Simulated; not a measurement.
Single-point calculation of GaSbAs2

GaSbAs2 (P-4m2, 4 atoms in the cell), computed with DFT PBE, scalar-relativistic, plane waves, PAW, no spin polarisation.

Figures and captions count atoms from 1; the log counts them from 0 in places.

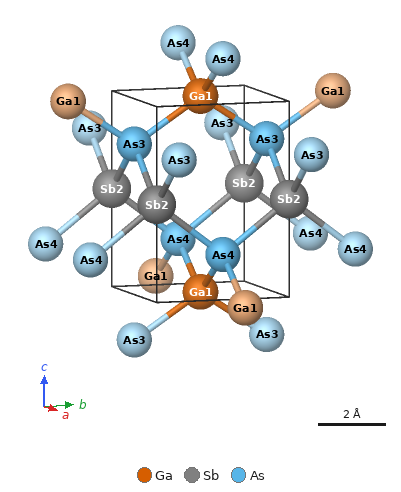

Fig. 1: The input geometry (ball-and-stick view of the cell of the calculation, seen slightly off an axis; neighbours outside the cell are drawn fainter; atoms are numbered from 1 in the order of the input). An atom can appear more than once, as a periodic image. Near neighbours in the periodic cell (some may lie outside the picture): Ga has 4 As at 2.51 Å; Sb has 4 As at 2.64 Å; As has 2 Ga at 2.51 Å and 2 Sb at 2.64 Å.

## Results in brief

```tsv
quantity	value
outcome	converged
space group (tolerance 0.01 Å)	P-4m2 (115)
electrons treated	58
free energy	−19979.1000 eV
Fermi energy	9.049 eV
gap on the k-point mesh	none (metallic)
pressure	6.19 GPa
largest force (length of the vector)	0.985 eV/Å
hardware	4 threads of Intel Xeon @ 2.50GHz (Skylake/Cascade Lake), 189 GiB of memory available, shared host
wall time	3.3 s (CPU time 11 s)
peak memory	0.44 GiB
```

## Remarks

The cell is under a pressure of 6.2 GPa at this level, so it is not at its equilibrium volume.

## Input file
```yaml
crystal:
  lattice:
    - [4.2048019925, 0.0, 0.0]
    - [0.0, 4.2048019925, 0.0]
    - [0.0, 0.0, 5.9336437068]
  atoms:
    - { symbol: Ga, position: [0.5, 0.5, 0.0] }
    - { symbol: Sb, position: [0.0, 0.0, 0.5] }
    - { symbol: As, position: [0.5, 0.0, 0.768475] }
    - { symbol: As, position: [0.0, 0.5, 0.231525] }
basis:
  ecutwfc: 420
kpoints:
  mp_grid: { grid: [4, 4, 4] }
hamiltonian:
  xc: pbe
scf:
  occupations: { method: gaussian, width: 0.1 }
output:
  forces: true
  stress: true
  eigenvalues: true
```

Launched with:
```bash
dft run input.yaml --threads 4 --pin off --max-ram 12288MiB --backend cpu --events-out ev --progress --plain --runs-dir out
```

## Output
```
Engine: dft, x86_64-unknown-linux-gnu
Pseudopotentials: kind: paw
Pseudopotential: Ga, paw, valence charge 13, recommended cutoff 420 eV (normal), Ga.paw
Pseudopotential: Sb, paw, valence charge 15, recommended cutoff 420 eV (normal), Sb.paw
Pseudopotential: As, paw, valence charge 15, recommended cutoff 420 eV (normal), As.paw
Functional definition: PBE
  parameter kappa = 0.804
  parameter beta = 0.06672455060314922
  exchange = pbe_x(kappa = kappa, mu = beta*pi^2/3)
  correlation = pbe_c(beta = beta)
Crystal: 4 atoms, lattice volume = 104.909 Å³
Basis set: ecut = 420 eV, 1999 PW (Γ), exchange–correlation on 60×60×80 points (8 copies of the dense FFT grid, shifted against one another)
Bands: 35, of which v1, the nominal top of the filled ones, is band 29 counted from 1 (28 counted from 0)
Symmetry: 8 space group operations
Space group: P-4m2 (ITA 115), of the structure as read, at distance tolerance 4.7e-5 Å
k-points: 18 of 64 (time reversal used)
Non-local potential: Ga, projectors of the file, l = 0: 2, l = 1: 2, l = 2: 3, l = 3: 1
Non-local potential: Sb, projectors of the file, l = 0: 2, l = 1: 2, l = 2: 2, l = 3: 2
Non-local potential: As, projectors of the file, l = 0: 2, l = 1: 2, l = 2: 3, l = 3: 1
PAW form: soft (Blöchl's): semilocal exchange-correlation on the pseudo side does not see the compensation charge
PAW one-centre angular grid: Ga, 590 points (default); XC on 64 Gauss nodes
PAW one-centre angular grid: Sb, 590 points (default); XC on 64 Gauss nodes
PAW one-centre angular grid: As, 590 points (default); XC on 64 Gauss nodes
Initial density: superposition of atomic densities (neutral atoms: chi_scale 0, normalization atom), corrected by the library's trained network
Initial wavefunctions: pseudopotential atomic-orbital guess
Functional: x = pbe(κ = 0.804, μ = 0.2195149727645171), c = pbe(β = 0.06672455060314922)
SCF iter   1: F=—  HF=-19979.110567 eV  |F-HF|=—  |Δ(HF+E_count)|=         —  Δρ=3.63e-3  dr2=2.73e-2  ethr=1.77e-3  ⟨swp⟩=6.7  Hψ=2573  notcnv=0
preconditioner: auto → LDOS  [insulator: Δε(μ)=0.151 eV  Ē_g=12.105 eV  σ=0.100 eV  W_gap=0.71  n_scr=28 (ndim 8)  ℏωp=19.2 eV  f_vac=0.061  D(μ)=1.90/eV (n_scr^D=6)  ε∞_Penn≈3.5  β→1.0]
SCF iter   2: F=—  HF=-19979.100531 eV  |F-HF|=—  |Δ(HF+E_count)|=   1.00e-2  Δρ=1.58e-3  dr2=3.77e-3  ethr=4.71e-5  ⟨swp⟩=2.0  Hψ=987  notcnv=0  defer=11
SCF iter   3: F=—  HF=-19979.100160 eV  |F-HF|=—  |Δ(HF+E_count)|=   3.71e-4  Δρ=5.81e-4  dr2=6.33e-4  ethr=6.50e-6  ⟨swp⟩=2.8  Hψ=1183  notcnv=0  defer=11
SCF iter   4: F=—  HF=-19979.100009 eV  |F-HF|=—  |Δ(HF+E_count)|=   1.51e-4  Δρ=2.01e-4  dr2=7.68e-5  ethr=1.09e-6  ⟨swp⟩=2.7  Hψ=1067  notcnv=0  defer=11
SCF iter   5: F=—  HF=-19979.100001 eV  |F-HF|=—  |Δ(HF+E_count)|=   8.22e-6  Δρ=4.61e-5  dr2=4.87e-6  ethr=1.32e-7  ⟨swp⟩=2.0  Hψ=886  notcnv=0  defer=11
SCF iter   6: F=—  HF=-19979.099999 eV  |F-HF|=—  |Δ(HF+E_count)|=   1.75e-6  Δρ=2.25e-5  dr2=5.35e-7  ethr=8.39e-9  ⟨swp⟩=2.0  Hψ=1141  notcnv=0  defer=11
SCF iter   7: F=-19979.099999 eV  HF=-19979.099999 eV  |F-HF|=1.48e-8  |Δ(HF+E_count)|=   1.50e-8  Δρ=6.43e-6  dr2=6.31e-8  ethr=1.72e-10  ⟨swp⟩=9.1  Hψ=2665  notcnv=0
SCF 1 converged in 7 iterations: F = -19979.099999 eV  dr2 = 6.31e-8
  greatest PAW one-centre occupation: 0.999 electrons in one spin orbital (limit 2), on the As atom at site 3 (counted from 0), in its partial waves of l = 2
```

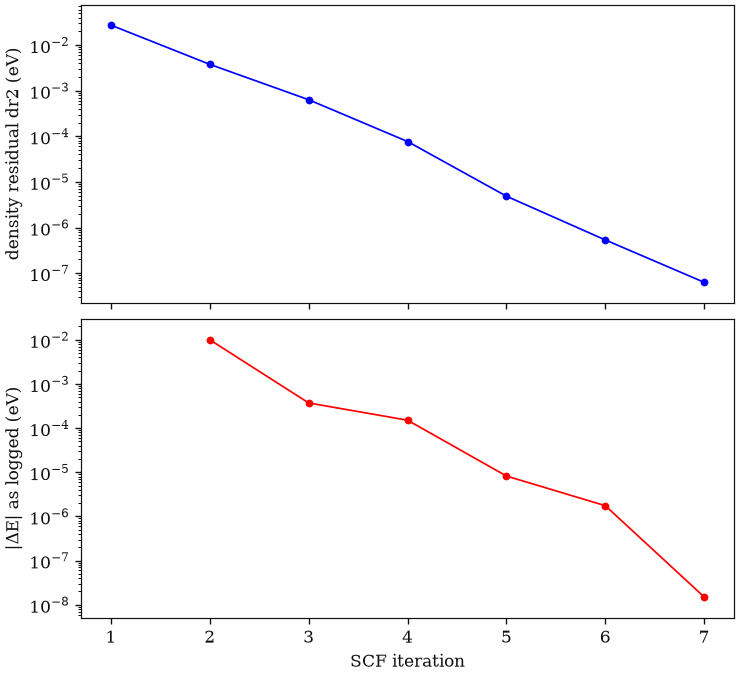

Fig. 2: Convergence of the self-consistent field: density residual dr2 and size of the energy change against the SCF iteration. The residual falls at every step.

```
SCF converged after 7 iterations
Free energy (F): -19979.099999 eV
Harris-Foulkes:  -19979.099999 eV  (|F-HF|=1.48e-8)
Internal energy: -19979.087372 eV  (E = F + TS)
E sigma→0 (E₀):  -19979.093685 eV
Entropy (-TS):   -0.012627 eV (-3.157 meV/atom)
Fermi energy:    9.049247 eV
--- Per-component energies (eV) ---
  E_band       = -773.673705
  E_kinetic    = 530.393101
  E_local      = -7707.991917  (includes V_loc(G=0)·N_el)
  E_nonlocal   = -554.794017
  E_hartree    = 3855.408807
  E_xc         = -366.559929
  E_vxc        = -313.315778  (∫ρ·V_xc dr)
  E_paw        = -10232.958204  (= ΣΔE_a)
  E_vpaw       = -438.793471  (= ΣTr[D̂ρ^β])
  E_aug_tail   = -0.000084  (compensation charges beyond the density's cutoff)
  E_ewald      = -5502.585128
  E_smearing   = -0.012627  (= −TS)
  E_closure    = 0.000000  (closes the sum)
  Σ components = -19979.099999   (vs F -19979.099999, Δ=0.00e0)
--- Forces (eV/Å), atoms counted from 1 ---
  atom   1  Ga     0.00000000     0.00000000     0.00000000
  atom   2  Sb    -0.00000000     0.00000000     0.00000000
  atom   3  As    -0.00000000     0.00000000     0.98479380
  atom   4  As     0.00000000     0.00000000    -0.98479380
  max |Σ_I F_I| component: 1.04e-16 eV/Å
--- Stress (GPa, compression-positive) ---
        6.252421       0.000000      -0.000000
        0.000000       6.252421       0.000000
       -0.000000       0.000000       6.058056
  P = ⅓ Tr σ = 6.1876 GPa (61.876 kbar)
--- Band table (eV; the first three rows and the last of 18) ---
  k-point 0: bands = ["-27.3330", "-27.3330", "-27.3303", "-27.3298", "-27.3022", "-27.3014", "-27.2915", "-27.2915", "-27.2857", "-27.2855", "-20.9109", "-20.8882", "-20.8802", "-20.8802", "-20.8526", "-6.7847", "-6.7328", "-6.7328", "-6.7058", "-6.6647", "-4.9968", "-2.5426", "-0.2611", "4.6423", "4.6423", "6.0672", "6.8976", "7.1795", "7.1795", "8.5437", "8.8644", "10.1371", "10.1371", "10.5143", "14.1192"]
  k-point 1: bands = ["-27.3330", "-27.3330", "-27.3303", "-27.3299", "-27.3021", "-27.3015", "-27.2915", "-27.2915", "-27.2857", "-27.2855", "-20.9109", "-20.8882", "-20.8802", "-20.8802", "-20.8526", "-6.7889", "-6.7330", "-6.7330", "-6.7056", "-6.6647", "-4.8038", "-3.1485", "0.5662", "4.5858", "4.8463", "4.8463", "6.5923", "6.5923", "7.9304", "8.9005", "9.2197", "10.1450", "10.9548", "10.9548", "14.7094"]
  k-point 2: bands = ["-27.3330", "-27.3330", "-27.3302", "-27.3299", "-27.3019", "-27.3017", "-27.2915", "-27.2915", "-27.2857", "-27.2855", "-20.9109", "-20.8882", "-20.8802", "-20.8802", "-20.8526", "-6.7928", "-6.7332", "-6.7332", "-6.7055", "-6.6647", "-4.4524", "-3.7810", "1.5648", "3.3894", "5.2166", "5.2166", "5.9414", "5.9414", "8.4000", "8.7875", "9.8659", "10.2642", "11.9946", "11.9946", "13.6943"]
  k-point 17: bands = ["-27.3334", "-27.3324", "-27.3294", "-27.3294", "-27.3021", "-27.3021", "-27.2922", "-27.2915", "-27.2848", "-27.2848", "-20.8965", "-20.8914", "-20.8847", "-20.8847", "-20.8499", "-6.7757", "-6.7757", "-6.7039", "-6.6935", "-6.6787", "-2.5186", "-2.5186", "-1.4413", "1.4198", "3.5826", "4.1106", "4.1106", "4.6877", "10.2110", "10.9940", "10.9940", "11.9068", "12.2798", "12.2798", "12.2821"]
```

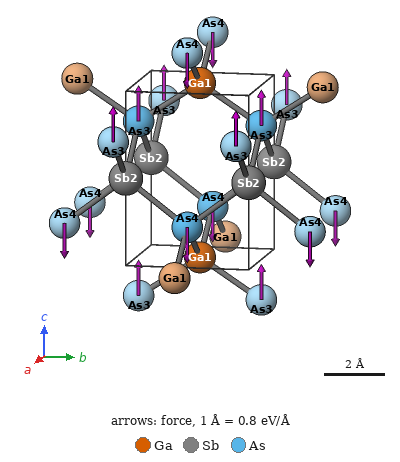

Fig. 3: Forces on the atoms as pink arrows (ball-and-stick view of the cell of the calculation, seen slightly off an axis; neighbours outside the cell are drawn fainter; atoms are numbered from 1 in the order of the input). The largest act on As3, As4 (0.98 eV/Å). The geometry is not a stationary point of this energy.

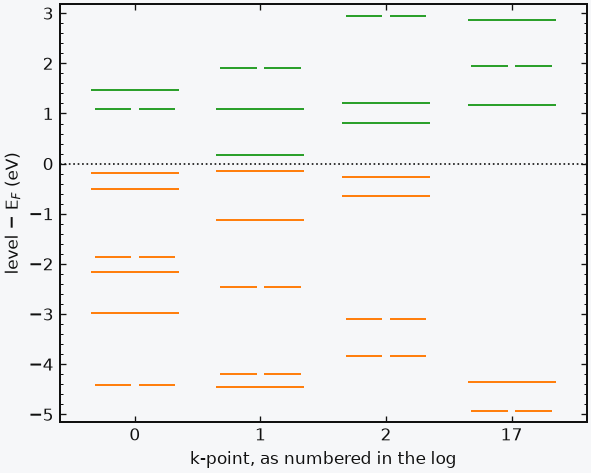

Fig. 4: Kohn–Sham levels near the Fermi level (dotted) at the few k-points that the log prints; levels within 0.02 eV of each other stand side by side. The system is metallic on the full mesh.
